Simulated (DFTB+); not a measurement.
**C5H8 (SMILES C=C=CCC): DFTB1**

What is the energy change on altering one bond length of C5H8 at DFTB1? 

The calculation is run with DFTB+ 25.1.

7 further runs of the same task are left out: 1 that didn't finish, 6 set aside as unsound or not needed.

## (1) The system as given

C5H8: 13 atoms, total charge 0, spin state singlet. As SMILES, `C=C=CCC`. The shape is that of a GFN2-xTB optimisation. This is one conformer, not always the lowest.

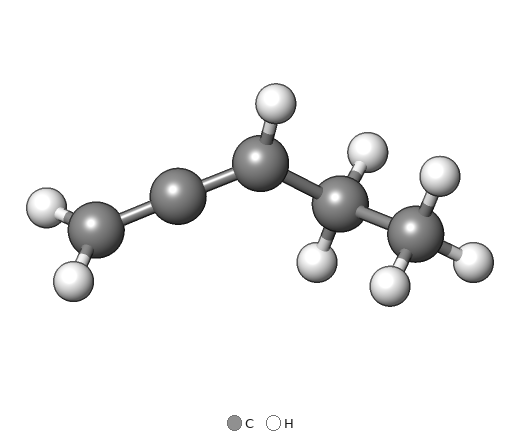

Viewed from a chosen angle; carbon grey, hydrogen white.

## (2) Energy and forces at DFTB1

Input file input.xyz:

```xyz
13

C     -0.973190     1.923690     1.683310
C     -0.354930     0.885850     1.217770
C      0.271100    -0.140100     0.732400
C      0.764980    -0.236420    -0.684430
C      0.106560    -1.404720    -1.414980
H     -2.047000     2.014150     1.628970
H     -0.447860     2.738820     2.155610
H      0.452180    -1.008230     1.354150
H      0.553160     0.696540    -1.209420
H      1.848950    -0.383610    -0.673260
H      0.317990    -2.342690    -0.905310
H     -0.972270    -1.269070    -1.450540
H      0.480320    -1.474210    -2.434270
```

Input file dftb_in.hsd:

```
Geometry = xyzFormat {
  <<< "input.xyz"
}

Hamiltonian = DFTB {
  SCC = No
  SlaterKosterFiles = Type2FileNames {
    Prefix = "slakos/"
    Separator = ""
    Suffix = ".spl"
    LowerCaseTypeName = Yes
  }
  MaxAngularMomentum = {
    C = "p"
    H = "s"
  }
  Filling = Fermi {
    Temperature [K] = 300
  }
}

Analysis = {
  PrintForces = Yes
}

Options = {
  WriteResultsTag = Yes
}

ParserOptions = {
  ParserVersion = 14
}
```

Command:

```bash
dftb+ > dftb.out
```

Log:

```text
|  DFTB+ development version (commit: a23bfb2)

Reading input file 'dftb_in.hsd'
Parser version: 14

--------------------------------------------------------------------------------
Reading SK-files:
./slakos/cc.spl
./slakos/ch.spl
./slakos/hh.spl
Done.

Processed input in HSD format written to 'dftb_pin.hsd'

Starting initialization...
--------------------------------------------------------------------------------
OpenMP threads:              1
Chosen random seed:          124308220
Current stacksize:           unlimited
Mode:                        Static calculation
Self consistent charges:     No
Spin polarisation:           No
Nr. of up electrons:            14.000000
Nr. of down electrons:          14.000000
Periodic boundaries:         No
Electronic solver:           Relatively robust
Electronic temperature:              0.950045E-03 H      0.258520E-01 eV
Included shells:             C:  s, p
                             H:  s
Extra options:
                             Mulliken analysis
                             Force calculation
Force type                   original

--------------------------------------------------------------------------------

***  Geometry step: 0

Total Energy:                      -11.5442323504 H         -314.1345 eV
Extrapolated to 0K:                -11.5442323504 H         -314.1345 eV
Total Mermin free energy:          -11.5442323504 H         -314.1345 eV
Force related energy:              -11.5442323504 H         -314.1345 eV

--------------------------------------------------------------------------------
--------------------------------------------------------------------------------
--------------------------------------------------------------------------------
Missing                                +       0.00 (100.0%)       0.00 (100.0%)
Total                                  =       0.00 (100.0%)       0.00 (100.0%)
--------------------------------------------------------------------------------
```

detailed.out:

```text
Fermi distribution function

 Total charge:    -0.00000000

 Atomic gross charges (e)
 Atom           Charge
    1      -0.27048507
    2      -0.06025663
    3      -0.14301568
    4      -0.09700209
    5      -0.25036384
    6       0.13464912
    7       0.13528104
    8       0.12988794
    9       0.08067355
   10       0.08700178
   11       0.08384350
   12       0.08370922
   13       0.08607714

Nr. of electrons (up):     28.00000000
Atom populations (up)
 Atom       Population
    1       4.27048507
    2       4.06025663
    3       4.14301568
    4       4.09700209
    5       4.25036384
    6       0.86535088
    7       0.86471896
    8       0.87011206
    9       0.91932645
   10       0.91299822
   11       0.91615650
   12       0.91629078
   13       0.91392286

l-shell populations (up)
 Atom Sh.   l       Population
    1   1   0       1.25047290
[... 50 lines left out ...]
Band energy:                       -11.8615375972 H         -322.7689 eV
[... 5 lines left out ...]
Energy H0:                         -11.8615375972 H         -322.7689 eV
Total Electronic energy:           -11.8615375972 H         -322.7689 eV
Repulsive energy:                    0.3173052468 H            8.6343 eV
Total energy:                      -11.5442323504 H         -314.1345 eV
Extrapolated to 0:                 -11.5442323504 H         -314.1345 eV
Total Mermin free energy:          -11.5442323504 H         -314.1345 eV
Force related energy:              -11.5442323504 H         -314.1345 eV

Non-constrained calculation

Non-SCC calculation

Total Forces
    1     -0.009859927077      0.015137058185      0.007340911456
    2     -0.001190017305      0.003901009714     -0.000091054181
    3      0.015035863770     -0.021055215222     -0.018222913505
[... 9 lines of this table left out ...]
   13      0.001670470216     -0.000293575610     -0.004740482446

Maximal derivative component:        0.210552E-01 au

Dipole moment:    0.11260806   -0.14176776   -0.16808798 au
Dipole moment:    0.28622117   -0.36033774   -0.42723707 Debye
```

It took 0.04 s on 1 thread of Intel Xeon Platinum 8488C (Sapphire Rapids), shared host.

## (3) The distorted shape at the same level

Input file dftb_in.hsd:

```
# DFTB1 energy and gradient
Geometry = GenFormat {
  13 C
  C H
     1  1     -1.027518      2.184150      1.496770
     2  1     -0.409258      1.146310      1.031230
     3  1      0.216772      0.120360      0.545860
     4  1      0.710652      0.024040     -0.870970
     5  1      0.052232     -1.144260     -1.601520
     6  2     -2.101328      2.274610      1.442430
     7  2     -0.502188      2.999280      1.969070
     8  2      0.452180     -1.008230      1.354150
     9  2      0.498832      0.957000     -1.395960
    10  2      1.794622     -0.123150     -0.859800
    11  2      0.263662     -2.082230     -1.091850
    12  2     -1.026598     -1.008610     -1.637080
    13  2      0.425992     -1.213750     -2.620810
}

Hamiltonian = DFTB {
  SCC = No
  SlaterKosterFiles = Type2FileNames {
    Prefix = "slakos/"
    Separator = ""
    Suffix = ".spl"
    LowerCaseTypeName = Yes
  }
  MaxAngularMomentum {
    C = "p"
    H = "s"
  }
  Filling = Fermi {
    Temperature [K] = 300
  }
}

Analysis {
  PrintForces = Yes
}

Options {
  WriteResultsTag = Yes
}

InputVersion = 25.1
```

Command:

```bash
dftb+ > output.log
```

Log:

```text
|  DFTB+ development version (commit: a23bfb2)

Reading input file 'dftb_in.hsd'
Parser version: 14

--------------------------------------------------------------------------------
Reading SK-files:
./slakos/cc.spl
./slakos/ch.spl
./slakos/hh.spl
Done.

Processed input in HSD format written to 'dftb_pin.hsd'

Starting initialization...
--------------------------------------------------------------------------------
OpenMP threads:              1
Chosen random seed:          124308269
Current stacksize:           unlimited
Mode:                        Static calculation
Self consistent charges:     No
Spin polarisation:           No
Nr. of up electrons:            14.000000
Nr. of down electrons:          14.000000
Periodic boundaries:         No
Electronic solver:           Relatively robust
Electronic temperature:              0.950045E-03 H      0.258520E-01 eV
Included shells:             C:  s, p
                             H:  s
Extra options:
                             Mulliken analysis
                             Force calculation
Force type                   original

--------------------------------------------------------------------------------

***  Geometry step: 0

Total Energy:                      -11.5137167754 H         -313.3042 eV
Extrapolated to 0K:                -11.5137167754 H         -313.3042 eV
Total Mermin free energy:          -11.5137167754 H         -313.3042 eV
Force related energy:              -11.5137167754 H         -313.3042 eV

--------------------------------------------------------------------------------
--------------------------------------------------------------------------------
--------------------------------------------------------------------------------
Missing                                +       0.00 (100.0%)       0.00 (100.0%)
Total                                  =       0.00 (100.0%)       0.00 (100.0%)
--------------------------------------------------------------------------------
```

detailed.out:

```text
Fermi distribution function

 Total charge:    -0.00000000

 Atomic gross charges (e)
 Atom           Charge
    1      -0.23864524
    2      -0.06364629
    3      -0.13116193
    4      -0.08313749
    5      -0.25028876
    6       0.13471499
    7       0.13533695
    8       0.06802694
    9       0.08779496
   10       0.08729943
   11       0.08402263
   12       0.08370992
   13       0.08597389

Nr. of electrons (up):     28.00000000
Atom populations (up)
 Atom       Population
    1       4.23864524
    2       4.06364629
    3       4.13116193
    4       4.08313749
    5       4.25028876
    6       0.86528501
    7       0.86466305
    8       0.93197306
    9       0.91220504
   10       0.91270057
   11       0.91597737
   12       0.91629008
   13       0.91402611

l-shell populations (up)
 Atom Sh.   l       Population
    1   1   0       1.25029903
[... 50 lines left out ...]
Band energy:                       -11.8128338578 H         -321.4436 eV
[... 5 lines left out ...]
Energy H0:                         -11.8128338578 H         -321.4436 eV
Total Electronic energy:           -11.8128338578 H         -321.4436 eV
Repulsive energy:                    0.2991170824 H            8.1394 eV
Total energy:                      -11.5137167754 H         -313.3042 eV
Extrapolated to 0:                 -11.5137167754 H         -313.3042 eV
Total Mermin free energy:          -11.5137167754 H         -313.3042 eV
Force related energy:              -11.5137167754 H         -313.3042 eV

Non-constrained calculation

Non-SCC calculation

Total Forces
    1     -0.011562784133      0.017603192227      0.009190669055
    2      0.004414820767     -0.009252374455      0.000793892918
    3      0.027367736913     -0.086394751010      0.033421321633
[... 9 lines of this table left out ...]
   13      0.001629735636     -0.000310878425     -0.004741800587

Maximal derivative component:        0.863948E-01 au

Dipole moment:    0.04477531    0.05234234   -0.22671090 au
Dipole moment:    0.11380749    0.13304096   -0.57624168 Debye
```

Run time: 0.04 s. Hardware: 1 thread of Intel Xeon Platinum 8488C (Sapphire Rapids), shared host.

## (4) Outcome

Level: DFTB1.

| quantity | value |
| --- | --- |
| first shape: total energy | -11.54423 Eh |
| first shape: dipole moment | 0.63 D |
| first shape: HOMO energy | -6.98 eV |
| first shape: LUMO energy | -1.11 eV |
| first shape: HOMO–LUMO gap | 5.87 eV |
| first shape: largest force on an atom | 1.627 eV/Å |
| distorted shape: total energy | -11.51372 Eh |
| distorted shape: dipole moment | 0.60 D |
| distorted shape: HOMO energy | -6.98 eV |
| distorted shape: LUMO energy | -1.75 eV |
| distorted shape: HOMO–LUMO gap | 5.22 eV |
| distorted shape: largest force on an atom | 4.967 eV/Å |
| energy change with the C3–H8 bond stretched from 1.083 to 1.408 Å | 0.830 eV |

With the C3–H8 bond stretched from 1.083 to 1.408 Å the energy rises by 0.83 eV (80.1 kJ/mol). The first shape isn't relaxed at this level, so the change isn't measured from a minimum. The largest force (first shape) is 1.63 eV/Å: the shape isn't a stationary point for this species at this level. The dipole (first shape) comes from point charges on the atoms alone, without atomic dipoles, so it is partial. Mulliken charges (first shape) run from -0.27 on C1 to +0.14 on H7. The dipole (distorted shape) comes from point charges on the atoms alone, without atomic dipoles, so it is partial.
